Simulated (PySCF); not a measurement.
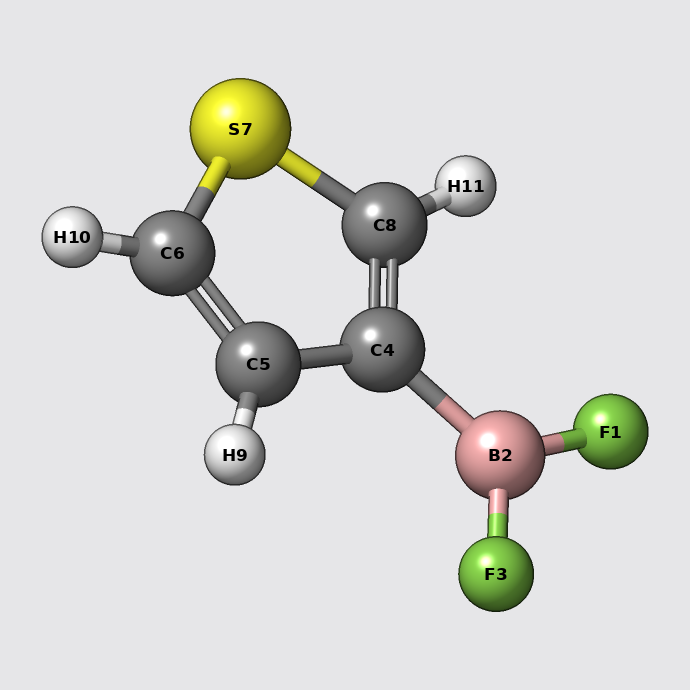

Computed geometry: PBE0-D3(BJ)/def2-SVP optimisation. No frequency run is at hand to confirm it as a minimum. Level of theory: delta-SCF UKS SCAN, pcX-2 on the ionised atom, pcseg-1 elsewhere, spin-free X2C (PySCF 2.14.0).

Give the core-electron binding energies (to vacuum; p and d levels without spin–orbit splitting) of F1 1s, B2 1s, C4 1s, C5 1s, C6 1s, S7 1s, S7 2p, C8 1s.

| atom | level | binding energy (eV) |
| --- | --- | --- |
| F1 | 1s | 693.2 |
| B2 | 1s | 198.8 |
| C4 | 1s | 290.5 |
| C5 | 1s | 290.7 |
| C6 | 1s | 291.0 |
| S7 | 1s | 2478.3 |
| S7 | 2p | 170.8 |
| C8 | 1s | 291.1 |

Run time: the PySCF run behind this (11 atoms in its input) needed 1.8 min of wall time on one thread of Arm Neoverse N1, with a peak memory of 0.6 GiB. The host was shared with other jobs.
